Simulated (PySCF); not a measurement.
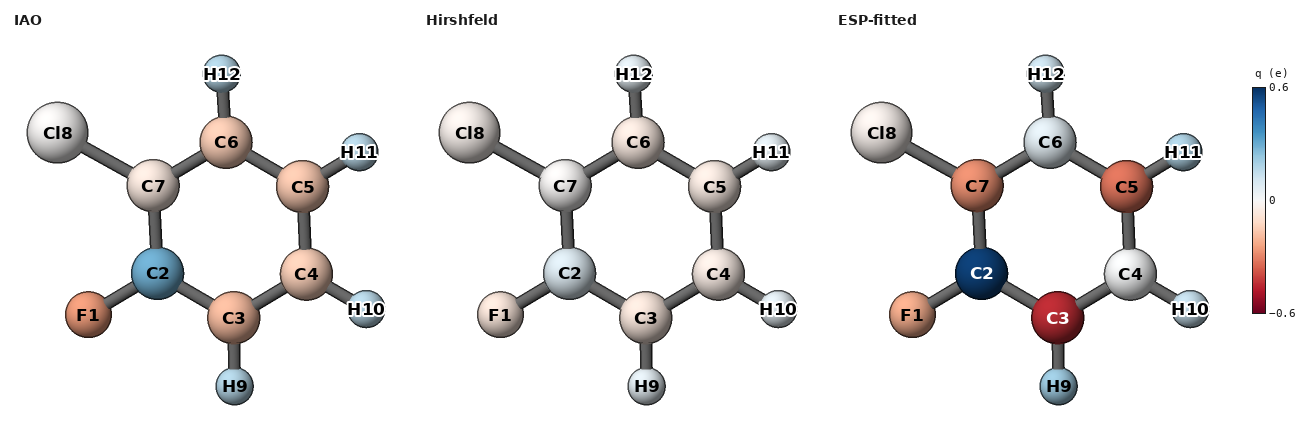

Atomic charges of one calculation by 3 schemes, on one colour scale. The geometry was computed by an optimisation with PBE0-D3(BJ)/def2-SVP. No frequency run is at hand to confirm it as a minimum. Computed with PBE0/pcSseg-1 (PySCF 2.14.0).

**Which scheme gives the most polar picture (largest mean size of the charges)?**

The ESP-fitted charges are the largest in size here, and the Hirshfeld charges the smallest.

**On which atom do the schemes disagree most?**

On C2 (from 0.08 to 0.56 e).

List the charges (e), one line for each set of equivalent atoms.

```json
{"atom": "F1", "IAO": "−0.25", "Hirshfeld": "−0.07", "ESP-fitted": "−0.22"}
{"atom": "C2", "IAO": "0.29", "Hirshfeld": "0.08", "ESP-fitted": "0.56"}
{"atom": "C3", "IAO": "−0.19", "Hirshfeld": "−0.06", "ESP-fitted": "−0.44"}
{"atom": "C4", "IAO": "−0.14", "Hirshfeld": "−0.04", "ESP-fitted": "0.01"}
{"atom": "C5", "IAO": "−0.16", "Hirshfeld": "−0.05", "ESP-fitted": "−0.32"}
{"atom": "C6", "IAO": "−0.15", "Hirshfeld": "−0.05", "ESP-fitted": "0.06"}
{"atom": "C7", "IAO": "−0.06", "Hirshfeld": "−0.01", "ESP-fitted": "−0.28"}
{"atom": "Cl8", "IAO": "−0.01", "Hirshfeld": "−0.03", "ESP-fitted": "−0.03"}
{"atom": "H9", "IAO": "0.17", "Hirshfeld": "0.06", "ESP-fitted": "0.21"}
{"atom": "H10", "IAO": "0.16", "Hirshfeld": "0.06", "ESP-fitted": "0.14"}
{"atom": "H11", "IAO": "0.16", "Hirshfeld": "0.06", "ESP-fitted": "0.18"}
{"atom": "H12", "IAO": "0.17", "Hirshfeld": "0.06", "ESP-fitted": "0.12"}
```

Cost: the PBE0/pcSseg-1 NMR shielding run behind this (12 atoms in its input) took 20 s of wall time on one thread of Intel Xeon at 2.3 GHz, with a peak memory of 1 GiB. The host was shared with other jobs, which can slow a run.
